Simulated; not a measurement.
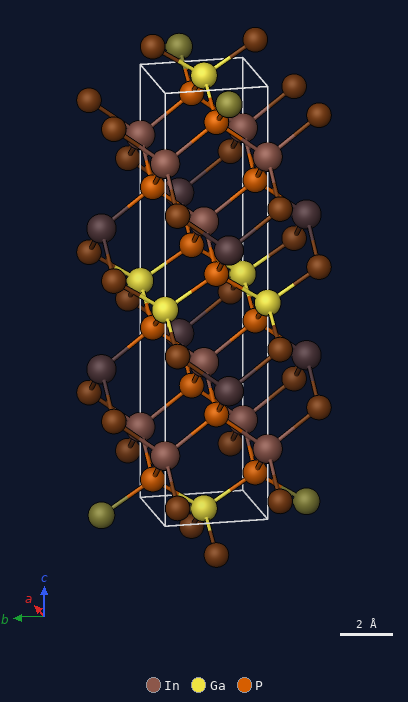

**Figure 1.** The structure as given in the input (ball-and-stick view of the cell 2 times as large as that of the calculation, set on its symmetry axes, seen at an oblique angle; neighbours outside the cell are drawn fainter). An atom can appear more than once, as a periodic image. Near neighbours in the periodic cell (some may lie outside the picture): In has 4 P at 2.56 Å; Ga has 4 P at 2.43 Å; P has 2 Ga at 2.43 Å and 2 In at 2.56 Å; P has 4 In at 2.56 Å.

# Geometry relaxation, with input and output: In2GaP3

The run: geometry relaxation of In2GaP3 (I-4m2, 6 atoms in the cell). Method and program: DFT PBE, scalar-relativistic, plane waves, PAW, no spin polarisation.

The structure was made by a generator, so it may or may not be a known phase.

Input
```yaml
crystal:
  lattice:
    - [-2.0487313, 2.0487313, 8.7592062]
    - [2.0487313, -2.0487313, 8.7592062]
    - [2.0487313, 2.0487313, -8.7592062]
  atoms:
    - { symbol: In, position: [0.837411, 0.837411, 0.0] }
    - { symbol: In, position: [0.162589, 0.162589, 0.0] }
    - { symbol: Ga, position: [0.5, 0.5, 0.0] }
    - { symbol: P, position: [0.425444, 0.925444, 0.5] }
    - { symbol: P, position: [0.074556, 0.574556, 0.5] }
    - { symbol: P, position: [0.75, 0.25, 0.5] }
basis:
  ecutwfc: 420
kpoints:
  mp_grid: { grid: [10, 10, 10] }
hamiltonian:
  xc: pbe
scf:
  occupations: { method: fixed }
output:
  forces: true
  stress: true
  eigenvalues: true
relax:
  adjacent_minimum: "off"
  f_tol: 0.001
  max_steps: 60
  cell: { stress_tol: 0.01 }
```

Hardware: 4 threads of Arm Neoverse V2, 112 GiB of memory available, shared host.

Launch command:
```bash
dft run input.yaml --threads 4 --pin off --max-ram 8192MiB --backend cpu --events-out ev --progress --plain --runs-dir out
```

The program's output
```
basis.fft_grid_basis auto: the FFT boxes are laid along the combinations [[1, 0, 1], [0, 1, 1], [0, 0, 1]] of the cell's own vectors, 4.097, 4.097 and 9.226 Å long. The dense box has 30×30×64 points. Along the cell's own vectors, as sized, it would have 64×64×64, 4.55 times as many. Of the 8 symmetry operations that the crystal satisfies within crystal.symmetry.tolerance (time reversal apart; of a slab, those that keep its plane) the dense box along the cell's own vectors carries 8, and the one as laid loses 6 of those. basis.fft_grid_basis: typed keeps the cell's own vectors: state it where this run's energies or levels are differenced outside the engine with another run's, or held beside a run that keeps those vectors.
Engine: dft, aarch64-unknown-linux-gnu
Pseudopotentials: kind: paw
Pseudopotential: In, paw, valence charge 13, recommended cutoff 420 eV (normal), In.paw
Pseudopotential: Ga, paw, valence charge 13, recommended cutoff 420 eV (normal), Ga.paw
Pseudopotential: P, paw, valence charge 5, recommended cutoff 420 eV (normal), P.paw
Functional definition: PBE
  parameter kappa = 0.804
  parameter beta = 0.06672455060314922
  exchange = pbe_x(kappa = kappa, mu = beta*pi^2/3)
  correlation = pbe_c(beta = beta)
Crystal: 6 atoms, lattice volume = 147.060 Å³
Basis set: ecut = 420 eV, 2865 PW (Γ), FFT grids on a1+a3, a2+a3, a3, exchange–correlation on 60×60×128 points (8 copies of the dense FFT grid, shifted against one another)
Bands: 33, of which v1, the nominal top of the filled ones, is band 27 counted from 1 (26 counted from 0)
Symmetry: 8 space group operations
Space group: I-4m2 (ITA 119), of the structure as read, at distance tolerance 5.3e-5 Å
k-points: 102 of 1000 (time reversal used)
Non-local potential: In, projectors of the file, l = 0: 2, l = 1: 2, l = 2: 2, l = 3: 2
Non-local potential: Ga, projectors of the file, l = 0: 2, l = 1: 2, l = 2: 3, l = 3: 1
Non-local potential: P, projectors of the file, l = 0: 2, l = 1: 2, l = 2: 2
PAW form: soft (Blöchl's): semilocal exchange-correlation on the pseudo side does not see the compensation charge
PAW one-centre angular grid: In, 590 points (default); XC on 64 Gauss nodes
PAW one-centre angular grid: Ga, 590 points (default); XC on 64 Gauss nodes
PAW one-centre angular grid: P, 110 points (default); XC on 64 Gauss nodes
Initial density: superposition of atomic densities (neutral atoms: chi_scale 0, normalization atom), corrected by the library's trained network
Initial wavefunctions: pseudopotential atomic-orbital guess
Functional: x = pbe(κ = 0.804, μ = 0.2195149727645171), c = pbe(β = 0.06672455060314922)
SCF iter   1: F=—  HF=-17247.448058 eV  |F-HF|=—  |Δ(HF+E_count)|=         —  Δρ=1.58e-3  dr2=7.92e-3  ethr=1.77e-3  ⟨swp⟩=5.5  Hψ=13342  notcnv=0  defer=316
preconditioner: auto → Resta (q_TF=auto, 2.309 Å⁻¹)  ε∞=3.8  [insulator: Δε(μ)=0.612 eV  Ē_g=13.343 eV  n_scr=34 (ndim 8)  ℏωp=22.5 eV  f_vac=0.022  ε∞_Penn≈3.8]
SCF iter   2: F=—  HF=-17247.441761 eV  |F-HF|=—  |Δ(HF+E_count)|=   6.30e-3  Δρ=8.95e-4  dr2=1.66e-3  ethr=1.47e-5  ⟨swp⟩=3.1  Hψ=7604  notcnv=0  defer=408
SCF iter   3: F=—  HF=-17247.441719 eV  |F-HF|=—  |Δ(HF+E_count)|=   4.17e-5  Δρ=3.59e-4  dr2=2.83e-4  ethr=3.07e-6  ⟨swp⟩=2.0  Hψ=6171  notcnv=0  defer=406
SCF iter   4: F=—  HF=-17247.441777 eV  |F-HF|=—  |Δ(HF+E_count)|=   5.78e-5  Δρ=1.77e-4  dr2=6.49e-5  ethr=5.24e-7  ⟨swp⟩=2.0  Hψ=6015  notcnv=0  defer=403
SCF iter   5: F=—  HF=-17247.441824 eV  |F-HF|=—  |Δ(HF+E_count)|=   4.71e-5  Δρ=7.87e-5  dr2=1.34e-5  ethr=1.20e-7  ⟨swp⟩=2.0  Hψ=5896  notcnv=0  defer=401
SCF iter   6: F=—  HF=-17247.441845 eV  |F-HF|=—  |Δ(HF+E_count)|=   2.06e-5  Δρ=1.84e-5  dr2=5.83e-7  ethr=2.47e-8  ⟨swp⟩=2.0  Hψ=5953  notcnv=0  defer=403
SCF iter   7: F=-17247.441846 eV  HF=-17247.441846 eV  |F-HF|=1.93e-8  |Δ(HF+E_count)|=   1.02e-6  Δρ=4.88e-6  dr2=9.41e-8  ethr=1.85e-10  ⟨swp⟩=14.8  Hψ=21317  notcnv=0
SCF 1 converged in 7 iterations: F = -17247.441846 eV  dr2 = 9.41e-8
  greatest PAW one-centre occupation: 0.994 electrons in one spin orbital (limit 2), on the Ga atom at site 2 (counted from 0), in its partial waves of l = 2
relax step   1: F+E_penalty+E_count = -17247.44184589 eV  Δ(F+E_penalty+E_count) = +0.000e0 eV  max|allowed force component| = 2.783e-3 eV/Å  Δτ_max = 0.0000 Å  P = -0.003 GPa  Ω = 147.060 Å³  (7 SCF iters, dr2 threshold 1.00e-7 eV, accepted)
Crystal: 6 atoms, lattice volume = 147.053 Å³
Initial density: handed on by an earlier stage of this run
Initial wavefunctions: those handed on with the density
iter 1 solved again at ethr=1.46e-9 eV; its pass at ethr=3.10e-3 eV (dr2=7.86e-7 eV) is discarded
SCF iter   1: F=—  HF=-17247.441850 eV  |F-HF|=—  |Δ(HF+E_count)|=         —  Δρ=2.09e-5  dr2=7.00e-7  ethr=1.46e-9  ⟨swp⟩=3.0  Hψ=14163  notcnv=0  defer=92
preconditioner: auto → Resta (q_TF=auto, 2.309 Å⁻¹)  ε∞=3.9  [insulator: Δε(μ)=0.623 eV  Ē_g=13.326 eV  n_scr=34 (ndim 8)  ℏωp=22.5 eV  f_vac=0.016  ε∞_Penn≈3.9]
SCF iter   2: F=—  HF=-17247.441848 eV  |F-HF|=—  |Δ(HF+E_count)|=   2.01e-6  Δρ=1.08e-5  dr2=1.49e-7  ethr=1.30e-9  ⟨swp⟩=2.0  Hψ=3652  notcnv=0  defer=92
SCF iter   3: F=—  HF=-17247.441848 eV  |F-HF|=—  |Δ(HF+E_count)|=   8.51e-9  Δρ=2.77e-6  dr2=1.75e-8  ethr=2.75e-10  ⟨swp⟩=2.0  Hψ=4031  notcnv=0  defer=92
SCF iter   4: F=—  HF=-17247.441848 eV  |F-HF|=—  |Δ(HF+E_count)|=   1.83e-9  Δρ=7.11e-7  dr2=9.19e-10  ethr=3.24e-11  ⟨swp⟩=2.0  Hψ=5954  notcnv=0  defer=92
SCF iter   5: F=-17247.441848 eV  HF=-17247.441848 eV  |F-HF|=8.37e-11  |Δ(HF+E_count)|=  4.00e-10  Δρ=3.78e-7  dr2=1.91e-10  ethr=1.00e-12  ⟨swp⟩=9.2  Hψ=18721  notcnv=0
SCF 2 converged in 5 iterations: F = -17247.441848 eV  dr2 = 1.91e-10
relax step   2: F+E_penalty+E_count = -17247.44184829 eV  Δ(F+E_penalty+E_count) = -2.404e-6 eV  max|allowed force component| = 1.912e-3 eV/Å  Δτ_max = 0.0004 Å  P = +0.001 GPa  Ω = 147.053 Å³  energy of the carried Pulay correction = +1.543e-6 eV  (5 SCF iters, dr2 threshold 4.84e-10 eV, accepted)
Crystal: 6 atoms, lattice volume = 147.054 Å³
iter 1 solved again at ethr=1.42e-10 eV; its pass at ethr=3.10e-3 eV (dr2=7.67e-8 eV) is discarded
SCF iter   1: F=—  HF=-17247.441850 eV  |F-HF|=—  |Δ(HF+E_count)|=         —  Δρ=9.08e-6  dr2=7.14e-8  ethr=1.42e-10  ⟨swp⟩=3.0  Hψ=13630  notcnv=0
SCF iter   2: F=—  HF=-17247.441848 eV  |F-HF|=—  |Δ(HF+E_count)|=   1.93e-6  Δρ=4.51e-6  dr2=2.17e-8  ethr=1.32e-10  ⟨swp⟩=2.2  Hψ=5567  notcnv=0
SCF iter   3: F=—  HF=-17247.441848 eV  |F-HF|=—  |Δ(HF+E_count)|=   4.67e-9  Δρ=9.02e-7  dr2=1.27e-9  ethr=4.01e-11  ⟨swp⟩=2.3  Hψ=5803  notcnv=0
SCF iter   4: F=—  HF=-17247.441848 eV  |F-HF|=—  |Δ(HF+E_count)|=  2.15e-10  Δρ=4.12e-7  dr2=2.40e-10  ethr=1.00e-12  ⟨swp⟩=8.4  Hψ=17370  notcnv=0
SCF iter   5: F=-17247.441848 eV  HF=-17247.441848 eV  |F-HF|=2.91e-11  |Δ(HF+E_count)|=  9.46e-11  Δρ=1.56e-7  dr2=3.83e-11  ethr=1.00e-12  ⟨swp⟩=4.1  Hψ=12023  notcnv=0
SCF 3 converged in 5 iterations: F = -17247.441848 eV  dr2 = 3.83e-11
relax step   3: F+E_penalty+E_count = -17247.44184830 eV  Δ(F+E_penalty+E_count) = -8.560e-9 eV  max|allowed force component| = 7.733e-5 eV/Å  Δτ_max = 0.0002 Å  P = -0.000 GPa  Ω = 147.054 Å³  energy of the carried Pulay correction = +1.244e-6 eV  (5 SCF iters, dr2 threshold 2.28e-10 eV, accepted)
Initial wavefunctions: pseudopotential atomic-orbital guess (no wavefunctions were taken with the density)
iter 1 solved again at ethr=5.77e-7 eV; its pass at ethr=3.10e-3 eV (dr2=3.12e-4 eV) is discarded
SCF iter   1: F=—  HF=-17247.441851 eV  |F-HF|=—  |Δ(HF+E_count)|=         —  Δρ=6.97e-7  dr2=4.09e-10  ethr=5.77e-7  ⟨swp⟩=3.6  Hψ=22778  notcnv=0  defer=408
eigensolver tolerance schedule: the retry pair's looser diagonalisation over-reported the residual by 761596.02 of it (diagonalisation noise at an unbounded share of the residual, at the tolerance the schedule requests for it); recorded, not acted on — ethr = c·dr2/N_el stays at c = 1.0e-1
preconditioner: auto → Resta (q_TF=auto, 2.309 Å⁻¹)  ε∞=3.8  [insulator: Δε(μ)=0.623 eV  Ē_g=13.332 eV  n_scr=34 (ndim 8)  ℏωp=22.5 eV  f_vac=0.016  ε∞_Penn≈3.8]
SCF iter   2: F=—  HF=-17247.441848 eV  |F-HF|=—  |Δ(HF+E_count)|=   3.49e-6  Δρ=4.15e-7  dr2=1.70e-10  ethr=1.00e-12  ⟨swp⟩=4.8  Hψ=10678  notcnv=0  defer=406
SCF iter   3: F=—  HF=-17247.441848 eV  |F-HF|=—  |Δ(HF+E_count)|=  6.55e-11  Δρ=2.46e-7  dr2=5.78e-11  ethr=1.00e-12  ⟨swp⟩=2.0  Hψ=3711  notcnv=0  defer=406
SCF iter   4: F=—  HF=-17247.441848 eV  |F-HF|=—  |Δ(HF+E_count)|=  1.09e-11  Δρ=1.12e-7  dr2=1.31e-11  ethr=1.00e-12  ⟨swp⟩=1.0  Hψ=3203  notcnv=0  defer=406
SCF iter   5: F=-17247.441848 eV  HF=-17247.441848 eV  |F-HF|=0.00e0  |Δ(HF+E_count)|=  7.28e-12  Δρ=2.85e-8  dr2=9.07e-13  ethr=1.00e-12  ⟨swp⟩=15.7  Hψ=25327  notcnv=0
SCF 4 converged in 5 iterations: F = -17247.441848 eV  dr2 = 9.07e-13
relax step   4: F+E_penalty+E_count = -17247.44184752 eV  Δ(F+E_penalty+E_count) = +7.810e-7 eV  max|allowed force component| = 7.706e-5 eV/Å  Δτ_max = 0.0000 Å  P = -0.000 GPa  Ω = 147.054 Å³  stress off target by 1.27e-4 GPa  SCF on the basis re-selected at this cell (its energy is not comparable with the rows above)  (5 SCF iters)
```

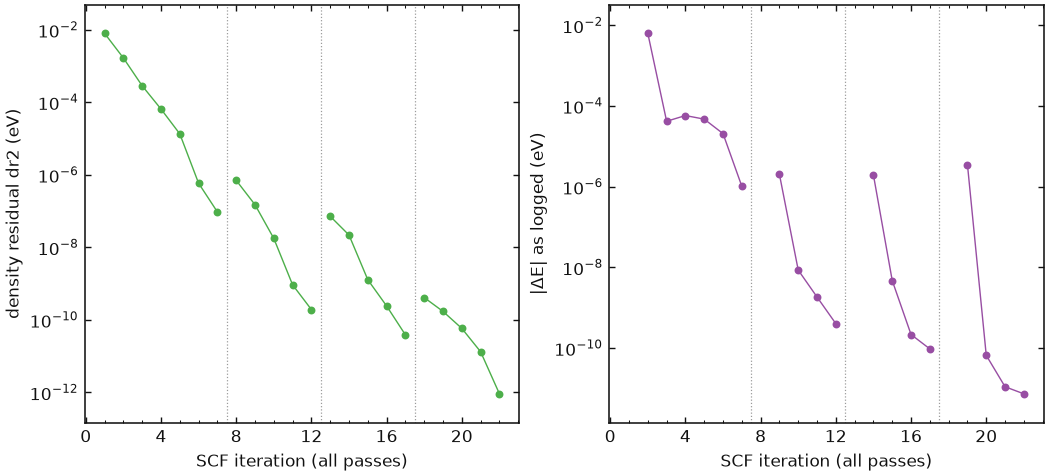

**Figure 2.** Convergence of the self-consistent field: density residual dr2 and size of the energy change against the SCF iteration. The dotted lines part the SCF passes of the relaxation: geometry steps, rejected trials and re-solves on a re-selected basis. The passes take 7, 5, 5 and 5 iterations.

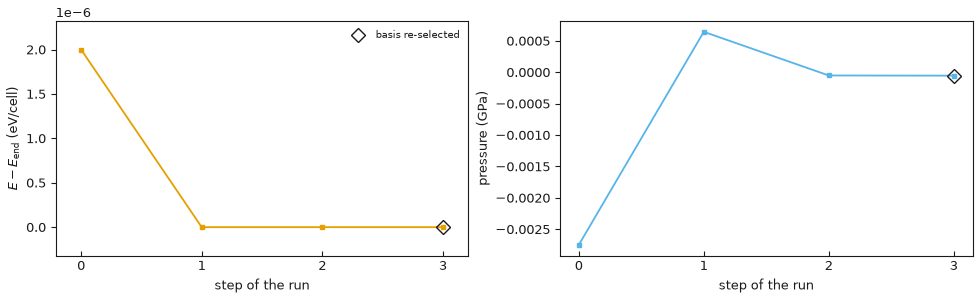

**Figure 3.** Progress of the relaxation, step by step (the first geometry is step 0 here and step 1 in the log). After 2 geometry steps the energy has fallen by next to nothing (0.0 meV per cell of the calculation). Largest force component: 0.0028 eV/Å at the start, under 0.0001 eV/Å at the end. Pressure: 0.00 GPa at the start and 0.00 GPa at the end. The atoms keep their places (all moves are under 0.005 Å). The cell doesn't change. The space group stays I-4m2 (No. 119). A last SCF at the same geometry on a re-selected plane-wave basis shifts the energy by next to nothing (0.0 meV per cell of the calculation).

```
basis re-selected at this cell: Δ(F+E_penalty+E_count) = +7.810e-7 eV, ΔP = -0.000 GPa vs the last step (what re-selecting the basis moved, of the pressure what is left beyond the Pulay correction that the steps carried, after the strain that the cell walked since its last selection, with what the two solves' SCF thresholds leave and, on support functions, any second-order correction that the steps lacked; it is no measure of the basis error at this ecutwfc). This SCF's stress stands 1.27e-4 GPa from its target on what of the cell is left free (relax.cell.stress_tol is 1.00e-2 GPa) and its largest allowed force component is 7.71e-5 eV/Å (relax.f_tol is 1.00e-3 eV/Å): within both
SCF converged after 5 iterations
Free energy (F): -17247.441848 eV
Harris-Foulkes:  -17247.441848 eV  (|F-HF|=0.00e0)
Internal energy: -17247.441848 eV  (E = F + TS)
E sigma→0 (E₀):  -17247.441848 eV
Fermi energy:    6.561293 eV
--- Per-component energies (eV) ---
  E_band       = -184.930777
  E_kinetic    = 809.650441
  E_local      = -5106.317969  (includes V_loc(G=0)·N_el)
  E_nonlocal   = 1261.659409
  E_hartree    = 2165.539225
  E_xc         = -682.115599
  E_vxc        = -436.288533  (∫ρ·V_xc dr)
  E_paw        = -12009.271415  (= ΣΔE_a)
  E_vpaw       = -1044.712558  (= ΣTr[D̂ρ^β])
  E_aug_tail   = -0.000051  (compensation charges beyond the density's cutoff)
  E_ewald      = -3686.585889
  E_smearing   = -0.000000  (= −TS)
  E_closure    = -0.000000  (closes the sum)
  Σ components = -17247.441848   (vs F -17247.441848, Δ=0.00e0)
--- Forces (eV/Å), atoms counted from 1 ---
  atom   1  In    -0.00000000    -0.00000000     0.00000298
  atom   2  In    -0.00000000    -0.00000000    -0.00000298
  atom   3  Ga    -0.00000000    -0.00000000     0.00000000
  atom   4  P      0.00000000     0.00000000    -0.00007706
  atom   5  P      0.00000000     0.00000000     0.00007706
  atom   6  P      0.00000000     0.00000000    -0.00000000
  max |Σ_I F_I| component: 1.04e-16 eV/Å
--- Stress (GPa, compression-positive) ---
       -0.000127      -0.000000       0.000000
       -0.000000      -0.000127       0.000000
        0.000000       0.000000       0.000093
  P = ⅓ Tr σ = -0.0001 GPa (-0.001 kbar)
--- Band table (eV; the first three rows and the last of 102) ---
  k-point 0: bands = ["-8.0562", "-7.9996", "-7.9996", "-7.9681", "-7.9208", "-7.7200", "-7.6330", "-7.5521", "-7.5521", "-7.5082", "-7.5082", "-7.4666", "-7.4508", "-7.4400", "-7.4271", "-5.0418", "-3.5958", "-3.4404", "1.9095", "1.9535", "4.3504", "4.3504", "4.9051", "4.9051", "6.4300", "6.5613", "6.5613", "7.1838", "8.4732", "8.4750", "9.2473", "9.7088", "10.5673"]
  k-point 1: bands = ["-8.0529", "-8.0051", "-7.9991", "-7.9659", "-7.9225", "-7.7112", "-7.6241", "-7.5657", "-7.5507", "-7.5172", "-7.5131", "-7.4605", "-7.4481", "-7.4421", "-7.4312", "-4.8924", "-3.4915", "-3.3559", "1.7183", "1.7935", "4.1054", "4.1749", "4.7719", "4.7899", "5.3655", "6.1317", "6.2200", "8.3522", "9.0530", "9.0936", "9.7698", "10.0354", "10.1256"]
  k-point 2: bands = ["-8.0468", "-8.0185", "-7.9955", "-7.9612", "-7.9269", "-7.6988", "-7.6047", "-7.5923", "-7.5426", "-7.5305", "-7.5216", "-7.4543", "-7.4502", "-7.4395", "-7.4368", "-4.4624", "-3.2129", "-3.1389", "1.2558", "1.4663", "3.4778", "3.6274", "3.9313", "4.8568", "4.8693", "5.4577", "5.5643", "9.2189", "9.5367", "9.9490", "10.1752", "10.4964", "11.1053"]
  k-point 101: bands = ["-8.0566", "-7.9995", "-7.9995", "-7.9681", "-7.9208", "-7.7110", "-7.6439", "-7.5540", "-7.5540", "-7.5063", "-7.5063", "-7.4677", "-7.4487", "-7.4401", "-7.4270", "-4.7835", "-4.4365", "-2.6435", "0.6156", "4.1502", "4.1502", "4.2572", "4.2723", "5.6089", "5.6089", "5.9024", "5.9024", "8.2567", "8.3485", "9.2821", "9.3774", "9.5627", "9.8759"]
--- Relaxed structure (3 steps of the walk, 3 accepted, 1 SCFs on fresh bases) ---
  F+E_penalty+E_count = -17247.44184752 eV   max|allowed force component| = 7.706e-5 eV/Å   (the final SCF, on the basis selected at the relaxed cell)
  cell:  # Å, volume = 147.0545 Å³
    - [-2.0488235621418416, 2.0488235621418416, 8.75808572398518]
    - [2.0488235621418416, -2.0488235621418416, 8.75808572398518]
    - [2.0488235621418416, 2.0488235621418416, -8.75808572398518]
  atoms:
    - { symbol: In, position: [0.8373992893618517, 0.8373992893618517, -7.931373751721404e-36] }
    - { symbol: In, position: [0.16260071063814835, 0.16260071063814835, -1.3143760394649224e-34] }
    - { symbol: Ga, position: [0.5000000000000001, 0.5000000000000001, 2.2888398969067424e-36] }
    - { symbol: P, position: [0.4254455358922197, 0.9254455358922197, 0.5] }
    - { symbol: P, position: [0.07455446410778033, 0.5745544641077803, 0.5] }
    - { symbol: P, position: [0.75, 0.25000000000000006, 0.5] }
```

Trajectory as extended XYZ (Å, eV, eV/Å), 4 frames, from step=1 to step=4
```
6
Lattice="-2.0487 2.0487 8.7592 2.0487 -2.0487 8.7592 2.0487 2.0487 -8.7592" Properties=species:S:1:pos:R:3:forces:R:3 step=1 energy=-17247.44185 pressure_GPa=-0.00
In    0.0000    0.0000   14.6701    0.0000   0.0000  -0.0028
In    0.0000    0.0000    2.8483    0.0000   0.0000   0.0028
Ga    0.0000    0.0000    8.7592    0.0000   0.0000   0.0000
P     2.0487    0.0000    7.4531    0.0000   0.0000   0.0012
P     2.0487    0.0000    1.3061    0.0000   0.0000  -0.0012
P     0.0000    2.0487    4.3796    0.0000   0.0000   0.0000
6
Lattice="-2.0488 2.0488 8.7579 2.0488 -2.0488 8.7579 2.0488 2.0488 -8.7579" Properties=species:S:1:pos:R:3:forces:R:3 step=2 energy=-17247.44185 pressure_GPa=0.00
In    0.0000    0.0000   14.6676    0.0000   0.0000   0.0019
In    0.0000    0.0000    2.8483    0.0000   0.0000  -0.0019
Ga    0.0000    0.0000    8.7579    0.0000   0.0000   0.0000
P     2.0488    0.0000    7.4520    0.0000   0.0000  -0.0005
P     2.0488    0.0000    1.3059    0.0000   0.0000   0.0005
P     0.0000    2.0488    4.3790    0.0000   0.0000   0.0000
6
Lattice="-2.0488 2.0488 8.7581 2.0488 -2.0488 8.7581 2.0488 2.0488 -8.7581" Properties=species:S:1:pos:R:3:forces:R:3 step=3 energy=-17247.44185 pressure_GPa=-0.00
In    0.0000    0.0000   14.6680    0.0000   0.0000   0.0000
In    0.0000    0.0000    2.8481    0.0000   0.0000   0.0000
Ga    0.0000    0.0000    8.7581    0.0000   0.0000   0.0000
P     2.0488    0.0000    7.4522    0.0000   0.0000  -0.0001
P     2.0488    0.0000    1.3059    0.0000   0.0000   0.0001
P     0.0000    2.0488    4.3790    0.0000   0.0000   0.0000
6
Lattice="-2.0488 2.0488 8.7581 2.0488 -2.0488 8.7581 2.0488 2.0488 -8.7581" Properties=species:S:1:pos:R:3:forces:R:3 step=4 energy=-17247.44185 pressure_GPa=-0.00
In    0.0000    0.0000   14.6680    0.0000   0.0000   0.0000
In    0.0000    0.0000    2.8481    0.0000   0.0000   0.0000
Ga    0.0000    0.0000    8.7581    0.0000   0.0000   0.0000
P     2.0488    0.0000    7.4522    0.0000   0.0000  -0.0001
P     2.0488    0.0000    1.3059    0.0000   0.0000   0.0001
P     0.0000    2.0488    4.3790    0.0000   0.0000   0.0000
```

Key numbers

- outcome: converged
- space group (tolerance 0.01 Å): I-4m2 (119)
- electrons treated: 54
- free energy: −17247.4418 eV
- Fermi energy: 6.561 eV
- gap on the k-point mesh: 0.62 eV
- pressure: 0.00 GPa
- final volume: 147.05 Å³
- largest force (length of the vector) at the end: under 0.001 eV/Å
- final cell: a = 9.225 Å, b = 9.225 Å, c = 9.225 Å, α = 154.34°, β = 154.34°, γ = 36.61°
- wall time: 53 s (CPU time 3.5 min)
- peak memory: 0.71 GiB
